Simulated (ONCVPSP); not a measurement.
Ga: pseudopotential generation

- system: gallium (Ga, Z = 31), core [Ar], reference valence 3d10 4s2 (an ion of charge +1), valence charge 13.
- method: ONCV potential, PBE, fully relativistic, made with ONCVPSP 4.0.1

## Input
```
# ATOM AND REFERENCE CONFIGURATION
# atsym  z   nc   nv     iexc    psfile
  Ga 31.00    5    2        4      upf
#
#   n    l    f
    1    0    2.00
    2    0    2.00
    2    1    6.00
    3    0    2.00
    3    1    6.00
    3    2   10.00
    4    0    2.00
#
# PSEUDOPOTENTIAL AND OPTIMIZATION
# lmax
    2
#
#   l,   rc,      ep,       ncon, nbas, qcut
    0    2.06    0.00    3    7    2.80
    1    2.16    0.02    4    8    3.50
    2    1.28    0.00    4    9   14.60
#
# LOCAL POTENTIAL
# lloc, lpopt,  rc(5),   dvloc0
    4    5    0.88    0.00
#
# VANDERBILT-KLEINMAN-BYLANDER PROJECTORs
# l, nproj, debl
    0    2    2.20
    1    2    3.70
    2    2    3.10
#
# MODEL CORE CHARGE
# icmod, fcfact, rcfact
    0    0.00    0.00
#
# LOG DERIVATIVE ANALYSIS
# epsh1, epsh2, depsh
   -3.00    5.00    0.02
#
# OUTPUT GRID
# rlmax, drl
    6.00    0.01
#
# TEST CONFIGURATIONS
# ncnf
    4
# nvcnf
#   n    l    f
    3
    3    2   10.00
    4    0    2.00
    4    1    1.00
#
    2
    3    2   10.00
    4    0    1.00
#
    2
    3    2   10.00
    4    0    0.00
#
    3
    3    2   10.00
    4    0    1.00
    4    1    2.00
#
```

Run as:
```bash
oncvpspr.x < Ga.dat > Ga.out
```

## The program's output (extracts)
```
ONCVPSP  (Optimized Norm-Conservinng Vanderbilt PSeudopotential)
relativistic version 4.0.1

#   n    l    f        energy (Ha)
    1    0    2.00    -3.7614403D+02
    2    0    2.00    -4.6675538D+01
    2    1    6.00    -4.0336324D+01    -4.1352639D+01
    3    0    2.00    -5.7461431D+00
    3    1    6.00    -3.8929463D+00    -4.0261508D+00
    3    2   10.00    -1.0008286D+00    -1.0178183D+00
    4    0    2.00    -6.0013213D-01

Reference configufation results
  iterations    28
  all-electron total energy (Ha)   -1.94380960D+03

Begin loop to  construct optimized pseudo wave functions
and semi-local pseudopoentials for all angular momenta

   Wellstate for l =  0  n =  6 kap= -1
     eigenvalue =   1.5999
     asymptotic potential =   2.0999
     half-point radius =  3.9686

Calculating optimized projector #   1

 for l=   0

    Fraction of norm inside rc  0.480200
    Optimizing pswf for qcut=   2.80 a_B^-1,  ecut=   3.91 Ha
    Residual kinetic energy error=  4.68D-03 Ha

    Energy error per electron        Cutoff
         Ha          eV             Ha
         0.01000     0.27211        3.13
         0.00100     0.02721       16.06
         0.00010     0.00272       35.46
         0.00001     0.00027       78.33

Calculating optimized projector #   2

 for l=   0

    Fraction of norm inside rc  0.107015
    Optimizing pswf for qcut=   2.80 a_B^-1,  ecut=   3.91 Ha
    Residual kinetic energy error=  6.35D-02 Ha

    Energy error per electron        Cutoff
         Ha          eV             Ha
         0.01000     0.27211        5.93
         0.00100     0.02721       23.17
         0.00010     0.00272       41.68
         0.00001     0.00027       58.08

WARNING wellstate: moderately localized bound state found for n= 4 l=  1
WARNING scattering state with energy  0.05000000
WARNING will be used for the first projector

   Wellstate for l =  1  n =  5 kap= -2
     eigenvalue =   0.0500
     asymptotic potential =   0.5500
     half-point radius =  7.9551

   Wellstate for l =  1  n =  7 kap= -2
     eigenvalue =   3.7500
     asymptotic potential =   4.2500
     half-point radius =  3.9207

Calculating optimized projector #   1

 for l=   1

    Fraction of norm inside rc  0.134453
    Optimizing pswf for qcut=   3.50 a_B^-1,  ecut=   6.12 Ha
    Residual kinetic energy error=  3.58D-04 Ha

    Energy error per electron        Cutoff
         Ha          eV             Ha
         0.01000     0.27211        1.64
         0.00100     0.02721        3.94
         0.00010     0.00272       14.28
         0.00001     0.00027       40.93

Calculating optimized projector #   2

 for l=   1

    Fraction of norm inside rc  0.117112
    Optimizing pswf for qcut=   3.50 a_B^-1,  ecut=   6.12 Ha
    Residual kinetic energy error=  4.20D-02 Ha

    Energy error per electron        Cutoff
         Ha          eV             Ha
         0.01000     0.27211        9.35
         0.00100     0.02721       34.47
         0.00010     0.00272       55.48
         0.00001     0.00027       62.57

   Wellstate for l =  1  n =  4 kap=  1
     eigenvalue =   0.0200

   Wellstate for l =  1  n =  7 kap=  1
     eigenvalue =   3.3702

Calculating optimized projector #   1

 for l=   1

    Fraction of norm inside rc  0.323809
    Optimizing pswf for qcut=   3.50 a_B^-1,  ecut=   6.12 Ha
    Residual kinetic energy error=  4.29D-04 Ha

    Energy error per electron        Cutoff
         Ha          eV             Ha
         0.01000     0.27211        1.66
         0.00100     0.02721        4.68
         0.00010     0.00272       19.25
         0.00001     0.00027       41.27

Calculating optimized projector #   2

 for l=   1

    Fraction of norm inside rc  0.119480
    Optimizing pswf for qcut=   3.50 a_B^-1,  ecut=   6.12 Ha
    Residual kinetic energy error=  4.01D-02 Ha

    Energy error per electron        Cutoff
         Ha          eV             Ha
         0.01000     0.27211        9.39
         0.00100     0.02721       38.91
         0.00010     0.00272       55.75
         0.00001     0.00027       63.28

   Wellstate for l =  2  n =  5 kap= -3
     eigenvalue =   2.0992
     asymptotic potential =   2.5992
     half-point radius =  2.9525

Calculating optimized projector #   1

 for l=   2

    Fraction of norm inside rc  0.867030
    Optimizing pswf for qcut=  14.59 a_B^-1,  ecut= 106.42 Ha
    Residual kinetic energy error=  3.55D-08 Ha

    Energy error per electron        Cutoff
         Ha          eV             Ha
         0.01000     0.27211       63.47
         0.00100     0.02721       74.80
         0.00010     0.00272       84.73
         0.00001     0.00027       91.89

Calculating optimized projector #   2

 for l=   2

    Fraction of norm inside rc  0.069937
    Optimizing pswf for qcut=  14.59 a_B^-1,  ecut= 106.42 Ha
    Residual kinetic energy error=  1.05D-07 Ha

    Energy error per electron        Cutoff
         Ha          eV             Ha
         0.01000     0.27211       58.58
         0.00100     0.02721       72.81
         0.00010     0.00272       84.30
         0.00001     0.00027       92.92

   Wellstate for l =  2  n =  5 kap=  2
     eigenvalue =   2.0822

Calculating optimized projector #   1

 for l=   2

    Fraction of norm inside rc  0.870387
    Optimizing pswf for qcut=  14.59 a_B^-1,  ecut= 106.42 Ha
    Residual kinetic energy error=  3.54D-08 Ha

    Energy error per electron        Cutoff
         Ha          eV             Ha
         0.01000     0.27211       63.59
         0.00100     0.02721       74.92
         0.00010     0.00272       84.82
         0.00001     0.00027       91.98

Calculating optimized projector #   2

 for l=   2

    Fraction of norm inside rc  0.070305
    Optimizing pswf for qcut=  14.59 a_B^-1,  ecut= 106.42 Ha
    Residual kinetic energy error=  1.08D-07 Ha

    Energy error per electron        Cutoff
         Ha          eV             Ha
         0.01000     0.27211       58.72
         0.00100     0.02721       72.93
         0.00010     0.00272       84.69
         0.00001     0.00027       93.00

Construct Vanderbilt / Kleinmman-Bylander projectors

B matrix Hermiticity error, ll=  0  kap= -1
   1   2   -1.1319D-04

  Orthonormal projector coefficients  1.1236E+01  1.8074E+00

B matrix Hermiticity error, ll=  1  kap= -2
   1   2   -8.4517D-05

  Orthonormal projector coefficients  7.9095E+00  1.0902E+00

B matrix Hermiticity error, ll=  1  kap=  1
   1   2    1.1985D-04

  Orthonormal projector coefficients  7.8591E+00  9.5381E-01

B matrix Hermiticity error, ll=  2  kap= -3
   1   2   -3.4957D-04

  Orthonormal projector coefficients -1.1443E+01 -3.4773E+00

B matrix Hermiticity error, ll=  2  kap=  2
   1   2   -3.5283D-04

  Orthonormal projector coefficients -1.1506E+01 -3.5046E+00

 Orthonormal scalar projector coefficients, l =  1
  7.8925E+00  1.0444E+00  5.3151E-04  1.0503E-04

 Orthonormal spin-orbit projector coefficients, l =  1
  1.1775E-01  5.6626E-02 -4.3525E-02 -6.3420E-03

 Orthonormal scalar projector coefficients, l =  2
 -1.1468E+01 -3.4882E+00 -9.7931E-08 -4.7253E-09

 Orthonormal spin-orbit projector coefficients, l =  2
  2.5185E-02  1.0772E-02 -2.6640E-05 -1.1384E-06

Pseudoatom total energy  -74.212696

Diagnostic tests using Vanderbilt-Kleinman-Bylander pseudopotentials
  relativistic with J = L +/- 1/2 projectors

   l  kap   rcore       rmatch      e in        delta e    norm test   slope test

   0  -1   2.0665143   2.1292581  -0.6001321   0.0000788   1.0000979   1.0007403
   0  -1   2.0665143   2.1292581   1.5998679   0.0000497   1.0001074   1.0001074

   1  -2   2.1678152   2.2336347   0.0500000   0.0000014   1.0000359   1.0000359
   1   1   2.1678152   2.2336347  -0.3297621   0.0000012   1.0000255   1.0000255
   1  -2   2.1678152   2.2336347   3.7500000   0.0000800   1.0003409   1.0003409
   1   1   2.1678152   2.2336347   3.7418984   0.0000799   1.0003168   1.0003168

   2  -3   1.2805600   1.3194406  -1.0008286  -0.0000107   1.0001587   1.0001933
   2   2   1.2805600   1.3194406  -1.0178183  -0.0000006   1.0001740   1.0001659
   2  -3   1.2805600   1.3194406   2.0991714   0.0000715   1.0002426   1.0002426
   2   2   1.2805600   1.3194406   2.0969739   0.0000831   1.0002405   1.0002405

Diagnostic tests using Vanderbilt-Kleinman-Bylander pseudopotentials
  relativistic with scalar and spin-orbit non-local projectors

   l  kap   rcore       rmatch      e in        delta e    norm test   slope test

   0  -1   2.0665143   2.1292581  -0.6001321   0.0000788   1.0000979   1.0007403
   0  -1   2.0665143   2.1292581   1.5998679   0.0000497   1.0001074   1.0001074

   1  -2   2.1678152   2.2336347   0.0500000  -0.0000499   1.0000360   1.0000360
   1   1   2.1678152   2.2336347  -0.3297621  -0.0000494   1.0000270   1.0000270
   1  -2   2.1678152   2.2336347   3.7500000   0.0000565   1.0003310   1.0003310
   1   1   2.1678152   2.2336347   3.7418984   0.0000560   1.0003070   1.0003070

   2  -3   1.2805600   1.3194406  -1.0008286  -0.0000107   1.0001587   1.0001933
   2   2   1.2805600   1.3194406  -1.0178183  -0.0000006   1.0001740   1.0001659
   2  -3   1.2805600   1.3194406   2.0991714   0.0000716   1.0002426   1.0002426
   2   2   1.2805600   1.3194406   2.0969739   0.0000830   1.0002405   1.0002405

Ghost test for J = L + 1/2

 Testing for bound ghosts
   n   l    E NL Schr. Eq   E Basis Diag.   E Cutoff

       0                       -1.881663     43.81  WARNING - GHOST(-)
   1   0       -0.600053       -0.598851     43.81

   2   1       -0.331532       -0.324923     64.01

   3   2       -1.000839       -1.000127    270.66

 Testing for highly-localized positive-energy ghosts
       l    <radius>/rc     E Basis Diag.   E Cutoff

       1        0.310097        4.339101     64.01  WARNING - GHOST(+)

Ghost test for J = L - 1/2

 Testing for bound ghosts
   n   l    E NL Schr. Eq   E Basis Diag.   E Cutoff

       0                       -1.881663     43.81  WARNING - GHOST(-)
   1   0       -0.600053       -0.598851     43.81

   2   1       -0.337431       -0.331300     64.01

   3   2       -1.017819       -1.017156    270.66

 Testing for highly-localized positive-energy ghosts
       l    <radius>/rc     E Basis Diag.   E Cutoff

       1        0.337534        4.357037     64.01  WARNING - GHOST(+)

Test configuration 0

   n   l kap    f        eae           eps        diff
   1   0  -1  2.0000 -376.14403007
   2   0  -1  2.0000  -46.67553826
   2   1  -2  4.0000  -40.33632395
   2   1   1  2.0000  -41.35263856
   3   0  -1  2.0000   -5.74614309
   3   1  -2  4.0000   -3.89294633
   3   1   1  2.0000   -4.02615080
   3   2  -3  6.0000   -1.00082861   -1.00083930   -1.07E-05
   3   2   2  4.0000   -1.01781826   -1.01781884   -5.77E-07
   4   0  -1  2.0000   -0.60013213   -0.60005337    7.88E-05

    Total energies and differences
      AE_ref= -1.94380960E+03  AE_tst= -1.94380960E+03  dif=  0.00E+00
      PS_ref= -7.42126960E+01  PS_tst= -7.42126960E+01  dif=  2.84E-14
      PSP excitation error= -2.84E-14

Test configuration 1

   n   l kap    f        eae           eps        diff
   1   0  -1  2.0000 -375.83739616
   2   0  -1  2.0000  -46.37164961
   2   1  -2  4.0000  -40.03210538
   2   1   1  2.0000  -41.04837944
   3   0  -1  2.0000   -5.44182761
   3   1  -2  4.0000   -3.58847768
   3   1   1  2.0000   -3.72172165
   3   2  -3  6.0000   -0.69699814   -0.69910279   -2.10E-03
   3   2   2  4.0000   -0.71395769   -0.71607046   -2.11E-03
   4   0  -1  2.0000   -0.32880775   -0.32881321   -5.46E-06
   4   1  -2  0.6667   -0.09340323   -0.09366925   -2.66E-04
   4   1   1  0.3333   -0.09765227   -0.09761095    4.13E-05

    Total energies and differences
      AE_ref= -1.94380960E+03  AE_tst= -1.94401869E+03  dif= -2.09E-01
      PS_ref= -7.42126960E+01  PS_tst= -7.44220156E+01  dif= -2.09E-01
      PSP excitation error=  2.20E-04

Test configuration 2

   n   l kap    f        eae           eps        diff
   1   0  -1  2.0000 -376.59336934
   2   0  -1  2.0000  -47.11470328
   2   1  -2  4.0000  -40.77628681
   2   1   1  2.0000  -41.79272008
   3   0  -1  2.0000   -6.18902374
   3   1  -2  4.0000   -4.33584746
   3   1   1  2.0000   -4.46897792
   3   2  -3  6.0000   -1.43936175   -1.44113746   -1.78E-03
   3   2   2  4.0000   -1.45648630   -1.45826396   -1.78E-03
   4   0  -1  1.0000   -0.95794438   -0.95784480    9.96E-05

    Total energies and differences
      AE_ref= -1.94380960E+03  AE_tst= -1.94303314E+03  dif=  7.76E-01
      PS_ref= -7.42126960E+01  PS_tst= -7.34362740E+01  dif=  7.76E-01
      PSP excitation error=  3.58E-05

Test configuration 3

   n   l kap    f        eae           eps        diff
   1   0  -1  2.0000 -377.09274347
   2   0  -1  2.0000  -47.60013639
   2   1  -2  4.0000  -41.26281015
   2   1   1  2.0000  -42.27940693
   3   0  -1  2.0000   -6.67798050
   3   1  -2  4.0000   -4.82445231
   3   1   1  2.0000   -4.95757435
   3   2  -3  6.0000   -1.92164157   -1.92714374   -5.50E-03
   3   2   2  4.0000   -1.93894741   -1.94448138   -5.53E-03
   4   0  -1  0.0000   -1.34396163   -1.34396163    0.00E+00

    Total energies and differences
      AE_ref= -1.94380960E+03  AE_tst= -1.94188393E+03  dif=  1.93E+00
      PS_ref= -7.42126960E+01  PS_tst= -7.22873977E+01  dif=  1.93E+00
      PSP excitation error=  3.70E-04

Test configuration 4

   n   l kap    f        eae           eps        diff
   1   0  -1  2.0000 -375.90915868
   2   0  -1  2.0000  -46.43988123
   2   1  -2  4.0000  -40.10046177
   2   1   1  2.0000  -41.11676495
   3   0  -1  2.0000   -5.51293483
   3   1  -2  4.0000   -3.65955686
   3   1   1  2.0000   -3.79275955
   3   2  -3  6.0000   -0.76605662   -0.77217313   -6.12E-03
   3   2   2  4.0000   -0.78307372   -0.78922723   -6.15E-03
   4   0  -1  1.0000   -0.36903931   -0.36962927   -5.90E-04
   4   1  -2  1.3333   -0.12145400   -0.12166228   -2.08E-04
   4   1   1  0.6667   -0.12636128   -0.12626904    9.22E-05

    Total energies and differences
      AE_ref= -1.94380960E+03  AE_tst= -1.94377850E+03  dif=  3.11E-02
      PS_ref= -7.42126960E+01  PS_tst= -7.41816780E+01  dif=  3.10E-02
      PSP excitation error=  7.48E-05
```

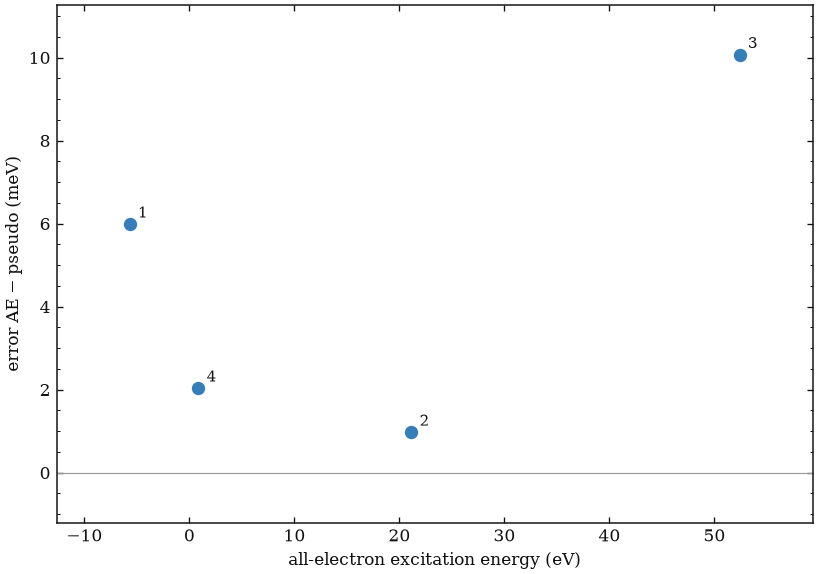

Fig. 1: Errors, all-electron minus pseudo, of the energies of valence configurations relative to the unpolarised reference 3d10 4s2. Points: 1 = 3d10 4s2 4p1; 2 = 3d10 4s1; 3 = 3d10 4s0; 4 = 3d10 4s1 4p2.

- Worst configuration: 3d10 4s0 (charge +3): the error is +10 meV on an all-electron energy of +52.40 eV relative to the reference, or 0.019 %.
- Configurations within 10 meV and within 50 meV: 3 and 4 of 4. The potential isn't sound: its ghost test gives GHOST(-) flagged for s at -51.2 eV; GHOST(+) flagged for p3/2 at 118.1 eV, p1/2 at 118.6 eV.

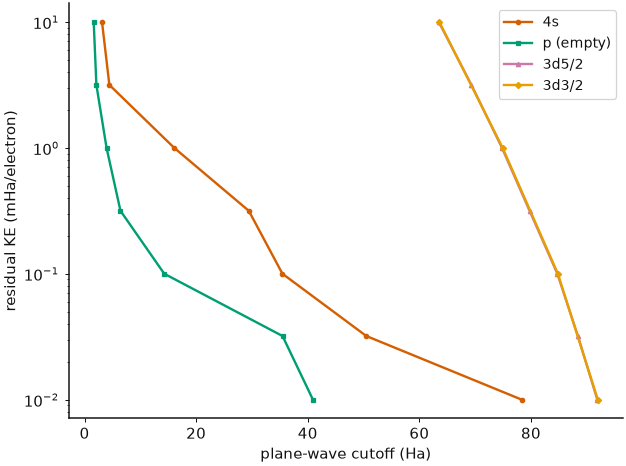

Fig. 2: Residual kinetic energy of the pseudo-waves (the first of each channel, and further valence shells) beyond the plane-wave cutoff, as the generator prints it.

- Cutoffs for the occupied states: 75 Ha for 1 mHa and 85 Ha for 0.1 mHa per electron. The first is set by 3d3/2.
- Cutoffs for 1 mHa per electron: 3d3/2: 75 Ha; 3d5/2: 75 Ha; 4s: 16 Ha; p (empty): 3.9 Ha.

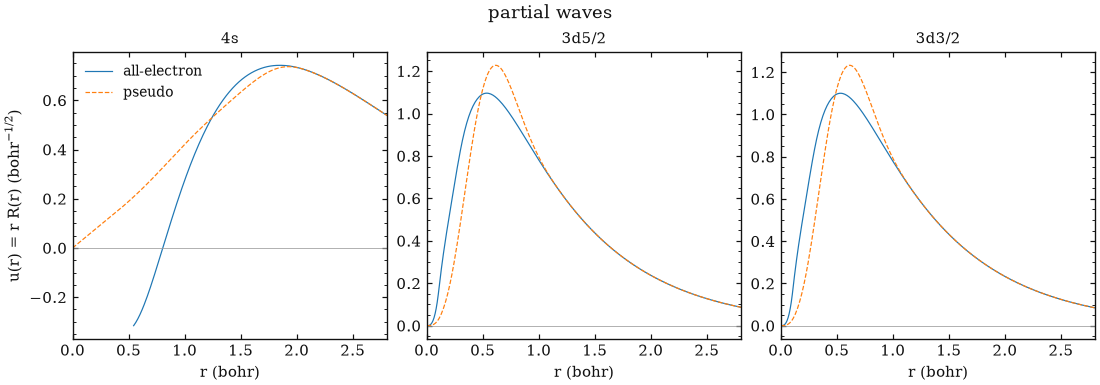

Fig. 3: Pseudo-waves (dashed) against the all-electron radial functions (solid). The innermost oscillations of some all-electron curves aren't drawn. Reference configuration 3d10 4s2.

- Matching radii: 4s at 2.06 bohr; 3d5/2 at 1.28 bohr; 3d3/2 at 1.28 bohr. The curves merge smoothly, so the plot gives these only roughly.
- Nodes of the pseudo-waves: 4s has no node; 3d5/2 has no node; 3d3/2 has no node.
- Cutoffs needed: 75 Ha (loose) and 85 Ha (tight), as the cutoffs at which the residual kinetic energy of the hardest occupied pseudo-wave falls to 1 and 0.1 mHa per electron.

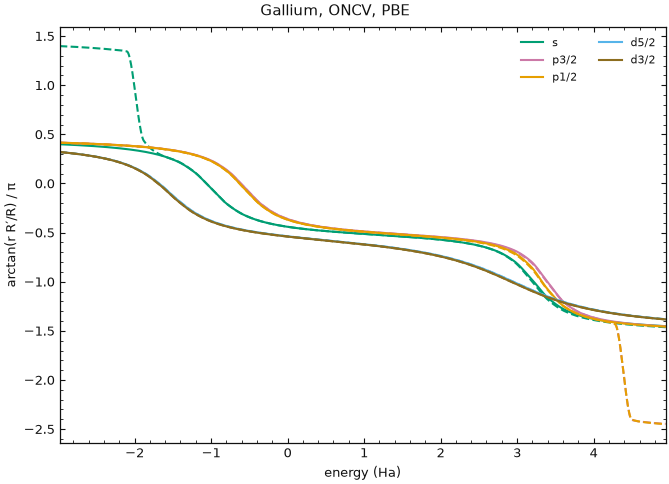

Fig. 4: Unwrapped phase arctan(r R′/R) in units of π against energy, all-electron (solid) and pseudo (dashed); the pseudo phase is matched to the all-electron one at the reference energy. Here R(r) is the radial function. A near-vertical step is a level narrower than the spacing of the points behind the curves. Not drawn: f7/2: not judged; f5/2: not judged.

- Ghost states: Going away from the reference energies, the phases part by more than π/2 in: s at about -2.0 Ha (below its reference energy, pseudo phase higher, at the flagged ghost); p3/2 at about 4.4 Ha (above its reference energy, pseudo phase lower, at the flagged ghost); p1/2 at about 4.4 Ha (above its reference energy, pseudo phase lower, at the flagged ghost). Such a step is either a state that only one of the two atoms has or an ordinary level shifted in energy. The separate test gives: GHOST(-) flagged for s at -51.2 eV; GHOST(+) flagged for p3/2 at 118.1 eV, p1/2 at 118.6 eV.
- Range over which the phases agree within 0.05 rad: s: between about -1.7 and 3.2 Ha; p3/2: up to about 4.2 Ha; p1/2: up to about 4.3 Ha; d5/2: over the whole range drawn; d3/2: over the whole range drawn.

## Summary

- outcome: generated, with a ghost state
- cutoffs needed: 75 Ha and 85 Ha (the cutoffs at which the residual kinetic energy of the hardest occupied pseudo-wave falls to 1 and 0.1 mHa per electron)
- ghost test: GHOST(-) flagged for s at -51.2 eV; GHOST(+) flagged for p3/2 at 118.1 eV, p1/2 at 118.6 eV
- largest excitation error: +10 meV (all-electron minus pseudo) for 3d10 4s0, out of 4 test configurations
- range over which the phases arctan(r R′/R) at the test radius agree within 0.05 rad (a looser test near the poles than one of phase shifts): s: between about -1.7 and 3.2 Ha; p3/2: up to about 4.2 Ha; p1/2: up to about 4.3 Ha; d5/2: over the whole range computed; d3/2: over the whole range computed; f7/2: not judged, local potential alone; f5/2: not judged, local potential alone
- hardware: 1 CPU thread, shared host
- wall time: 7 s

## Notes

The potential has a bound ghost state, so it can't be used as it stands. Warnings of the program, in the generation or the tests: wellstate: moderately localized bound state found for n= 4 l= 1.
